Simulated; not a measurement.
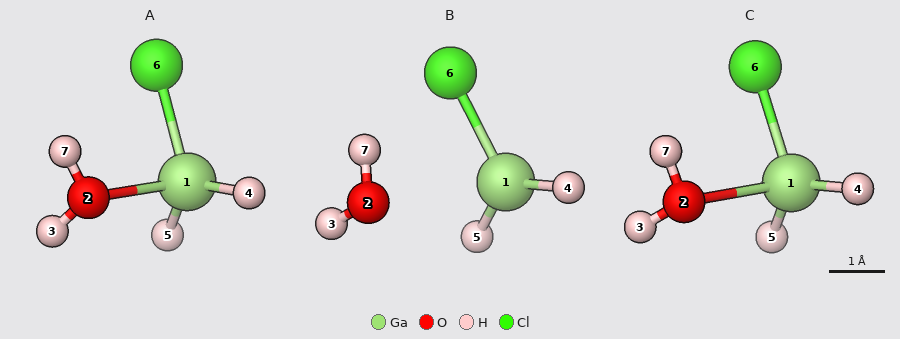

3 geometries from one relaxation of GaH4OCl, in shuffled order. A ball-and-stick model, seen at a tilt.

The run was meant to prepare an end point of a later path (reaction) calculation, from a guessed geometry; whether the relaxed structure still is that end point isn't judged here.

These are results of RHF/def2-SVP, not measurements. Settings: no spin polarisation; force threshold 0.03 eV/Å; at most 50 steps.

Question: Put them in the order of the run, from the start to the converged end.

Answer: B, C, A. They are steps 0, 2, 6, at +40.1 kJ/mol, +12.9 kJ/mol relative to the last. The largest move after the best rigid fit is that of O2, 0.45 Å. By element the largest moves are O 0.45 Å, H 0.40 Å, Ga 0.37 Å, Cl 0.22 Å. Near-neighbour distances that change, for instance: Ga1–O2 2.975 → 2.171 Å, O2–H7 0.970 → 0.951 Å, Ga1–H5 1.554 → 1.570 Å, Ga1–H4 1.552 → 1.564 Å. New bonds form, among them: Ga1–O2 (2.97 → 2.17 Å). Bond angles that change, for instance: H4–Ga1–H5 132.2° → 126.6°, H3–O2–H7 104.6° → 107.6°. The energy falls by 40.1 kJ/mol in 6 geometry steps. Largest force component: 1.2 eV/Å at the start, 0.024 eV/Å at the end.

Limits of the set-up: the start holds two separate molecules, 2.6 Å apart at their closest, whose relative position is a soft coordinate and is computed without a dispersion correction; Hartree-Fock leaves out electron correlation.

Run time: the run behind this (7 atoms in its input) needed 14 s of wall time on one thread of Arm Neoverse V2, with a peak memory of 0.16 GiB. Launch command: `dft run input.yaml --threads 1 --pin off --max-ram 2048MiB --backend cpu --events-out ev --progress --plain --runs-dir out`. The host was shared, so the time is rough. The program was a development build.
